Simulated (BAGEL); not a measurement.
# ROHF/6-31G(d) (density fitting with AutoAux, spherical functions, property spin gap) run of CH5Ge (SMILES [CH2][GeH3])

Aim: the vertical doublet–quartet gap of CH5Ge at ROHF/6-31G* (density fitting with AutoAux, spherical functions, property spin gap), from 2 runs. 

Program for the calculation: BAGEL 1.2.2.

## Step 1: Starting point

The species is CH5Ge (7 atoms), meant as a doublet with charge 0. As SMILES, `[CH2][GeH3]`. The shape is that of a PBE0-D4/def2-TZVP optimisation.

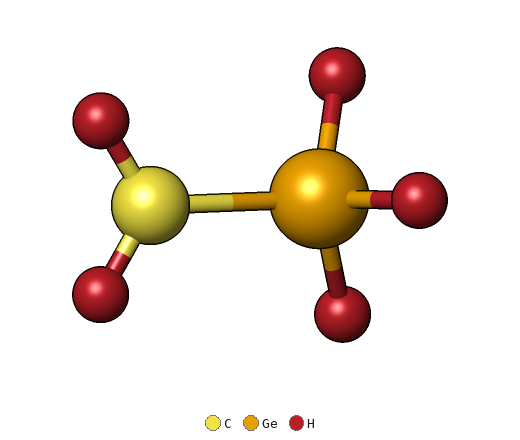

The structure, seen from a chosen angle (carbon yellow, germanium amber, hydrogen red).

## Step 2: A single-point energy at ROHF/6-31G(d) (density fitting with AutoAux, spherical functions, property spin gap)

Input file calc.json:

```json
{ "bagel" : [

{
  "title" : "molecule",
  "basis" : "6-31gs.json",
  "df_basis" : "6-31gs-autoaux.json",
  "angstrom" : true,
  "geometry" : [
    { "atom" : "C", "xyz" : [      -0.235900,      -1.139500,       0.109200 ] },
    { "atom" : "Ge", "xyz" : [       0.174700,       0.724600,      -0.092900 ] },
    { "atom" : "H", "xyz" : [      -1.173800,      -1.561300,      -0.234100 ] },
    { "atom" : "H", "xyz" : [       0.439600,      -1.826300,       0.606600 ] },
    { "atom" : "H", "xyz" : [      -0.432200,       1.260700,      -1.400600 ] },
    { "atom" : "H", "xyz" : [      -0.409600,       1.545200,       1.075500 ] },
    { "atom" : "H", "xyz" : [       1.698500,       0.928700,      -0.109300 ] }
  ]
},

{
  "title" : "rohf",
  "nopen" : 1
},

{
  "title" : "print",
  "file" : "orbitals.molden",
  "orbitals" : true
}

]}
```

The basis set 6-31G* is read from a file made from the Basis Set Exchange's data (not shown).

The run is started by

```sh
$ BAGEL_NUM_THREADS=1 BAGEL calc.json > calc.out
```

The log of the run:

```text
* using 1 threads per process

  ===============================================================
  ===============================================================

  *** Geometry ***

  { "atom" : "C", "xyz" : [     -0.445786,     -2.153343,      0.206358 ] },
  { "atom" : "Ge", "xyz" : [      0.330135,      1.369296,     -0.175556 ] },
  { "atom" : "H", "xyz" : [     -2.218161,     -2.950429,     -0.442385 ] },
  { "atom" : "H", "xyz" : [      0.830724,     -3.451207,      1.146308 ] },
  { "atom" : "H", "xyz" : [     -0.816740,      2.382378,     -2.646750 ] },
  { "atom" : "H", "xyz" : [     -0.774032,      2.920005,      2.032400 ] },
  { "atom" : "H", "xyz" : [      3.209700,      1.754989,     -0.206547 ] },

  Number of auxiliary basis functions:      480

  Since a DF basis is specified, we compute 2- and 3-index integrals:
    o Being stored without compression. Storage requirement is 0.012 GB

  Number of basis functions:       56
  Number of electrons      :       43

    * METHOD: MOLECULE                             0.22

  *** Open-shell HF ***

  === Nuclear Repulsion ===
   109.7208259612

      * DIIS with orbital gradients will be used.

  === ROHF iteration (6-31gs.json) ===
      0      -2115.73362695          0.02360938           0.08
      1      -2115.77882946          0.00785050           0.08
      2      -2115.78481960          0.00344031           0.08
      3      -2115.78573110          0.00089976           0.08
      4      -2115.78585479          0.00029482           0.08
      5      -2115.78587692          0.00007300           0.08
      6      -2115.78587957          0.00001429           0.08
      7      -2115.78588061          0.00000507           0.08
      8      -2115.78588075          0.00000134           0.08
      9      -2115.78588076          0.00000080           0.08
     10      -2115.78588075          0.00000044           0.08
     11      -2115.78588076          0.00000016           0.08
     12      -2115.78588076          0.00000005           0.08
     13      -2115.78588076          0.00000001           0.07
     14      -2115.78588076          0.00000000           0.07
    * SCF iteration converged.

    * S^2 (ROHF) is 0.7500

    * Permanent dipole moment:
           (    0.049614,     0.239169,    -0.026053) a.u.

    * METHOD: ROHF                                 1.35

    * METHOD: PRINT                                0.01

  ===============================================================
```

It took 1.7 s on 1 thread of Arm Neoverse V1, shared host; peak memory 0.081 GiB.

## Step 3: The quartet: the energy at ROHF/6-31G(d) (density fitting with AutoAux, spherical functions, property spin gap)

Input file input.json:

```json
{ "bagel" : [

{
  "title" : "molecule",
  "basis" : "6-31gs.json",
  "df_basis" : "6-31gs-autoaux.json",
  "angstrom" : true,
  "geometry" : [
    { "atom" : "C", "xyz" : [   -0.235900,   -1.139500,    0.109200 ] },
    { "atom" : "Ge", "xyz" : [    0.174700,    0.724600,   -0.092900 ] },
    { "atom" : "H", "xyz" : [   -1.173800,   -1.561300,   -0.234100 ] },
    { "atom" : "H", "xyz" : [    0.439600,   -1.826300,    0.606600 ] },
    { "atom" : "H", "xyz" : [   -0.432200,    1.260700,   -1.400600 ] },
    { "atom" : "H", "xyz" : [   -0.409600,    1.545200,    1.075500 ] },
    { "atom" : "H", "xyz" : [    1.698500,    0.928700,   -0.109300 ] }
  ]
},
{
  "title" : "rohf",
  "nopen" : 3
},
{
  "title" : "print",
  "file" : "orbitals.molden",
  "orbitals" : true
}

]}
```

The basis set 6-31G* is read from a file made from the Basis Set Exchange's data (not shown).

The run is started by

```sh
$ BAGEL_NUM_THREADS=1 BAGEL input.json > input.out
```

The log of the run:

```text
* using 1 threads per process

  ===============================================================
  ===============================================================

  *** Geometry ***

  { "atom" : "C", "xyz" : [     -0.445786,     -2.153343,      0.206358 ] },
  { "atom" : "Ge", "xyz" : [      0.330135,      1.369296,     -0.175556 ] },
  { "atom" : "H", "xyz" : [     -2.218161,     -2.950429,     -0.442385 ] },
  { "atom" : "H", "xyz" : [      0.830724,     -3.451207,      1.146308 ] },
  { "atom" : "H", "xyz" : [     -0.816740,      2.382378,     -2.646750 ] },
  { "atom" : "H", "xyz" : [     -0.774032,      2.920005,      2.032400 ] },
  { "atom" : "H", "xyz" : [      3.209700,      1.754989,     -0.206547 ] },

  Number of auxiliary basis functions:      480

  Since a DF basis is specified, we compute 2- and 3-index integrals:
    o Being stored without compression. Storage requirement is 0.012 GB

  Number of basis functions:       56
  Number of electrons      :       43

    * METHOD: MOLECULE                             0.18

  *** Open-shell HF ***

  === Nuclear Repulsion ===
   109.7208259612

      * DIIS with orbital gradients will be used.

  === ROHF iteration (6-31gs.json) ===
      0      -2115.33396902          0.02636102           0.08
      1      -2115.40243684          0.01380110           0.08
      2      -2115.42175050          0.00704128           0.08
      3      -2115.42854137          0.00239381           0.08
      4      -2115.43194828          0.00147518           0.08
      5      -2115.43311291          0.00119682           0.08
      6      -2115.43408490          0.00122081           0.08
      7      -2115.43316051          0.00106797           0.07
      8      -2115.43295937          0.00077678           0.07
      9      -2115.43264642          0.00053767           0.07
[... 82 lines of this table left out ...]
     92      -2115.43524352          0.00000002           0.08
     93      -2115.43524352          0.00000001           0.08
     94      -2115.43524353          0.00000001           0.08
     95      -2115.43524352          0.00000001           0.08
    * SCF iteration converged.

    * S^2 (ROHF) is 3.7500

    * Permanent dipole moment:
           (   -0.175345,     0.608090,     0.428609) a.u.

    * METHOD: ROHF                                 7.45

    * METHOD: PRINT                                0.01

  ===============================================================
```

Run time: 7.8 s. Hardware: 1 thread of Arm Neoverse V1, shared host; peak memory 0.081 GiB.

## Step 4: Summary of results

At ROHF/6-31G* (density fitting with AutoAux, spherical functions, property spin gap):

| quantity | value |
| --- | --- |
| run 1, ROHF/6-31G*: total energy | -2115.78588 Eh |
| run 1, ROHF/6-31G*: dipole moment | 0.62 D |
| run 1, ROHF/6-31G*: ⟨S²⟩ | 0.750 |
| quartet: total energy | -2115.43524 Eh |
| quartet: dipole moment | 1.94 D |
| quartet: ⟨S²⟩ | 3.750 |
| vertical energy of the quartet above the doublet | 9.541 eV |

At this shape the quartet lies 9.54 eV (220 kcal/mol) above the doublet.
